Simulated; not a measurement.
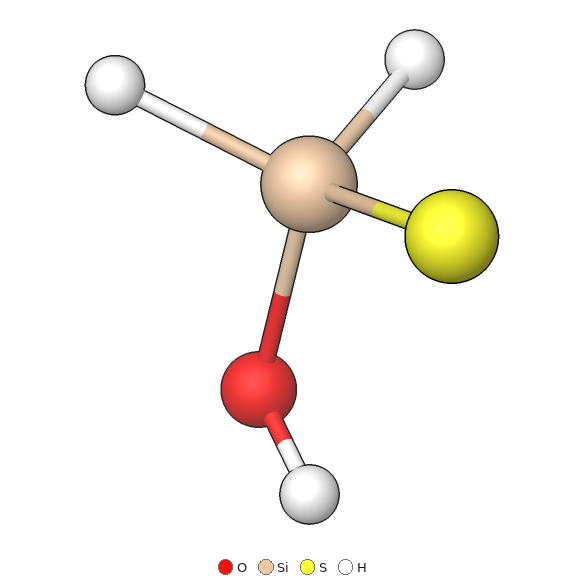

State: charge −1, singlet. The computed structure is the end point of a PBE0-D4/def2-TZVPD optimisation. No frequency run is at hand to confirm it as a minimum. Properties computed with RHF-CCSD(T), frozen core/def2-TZVPPD.

What does the calculation give?

The species is H3OSSi(-).
- T1 diagnostic: 0.013

Timing: the CCSD(T)/def2-TZVPPD run behind this (6 atoms in its input) took 13 s of wall time on 2 threads of Arm Neoverse V2. The host was shared, so the time is rough. The program was a development build.
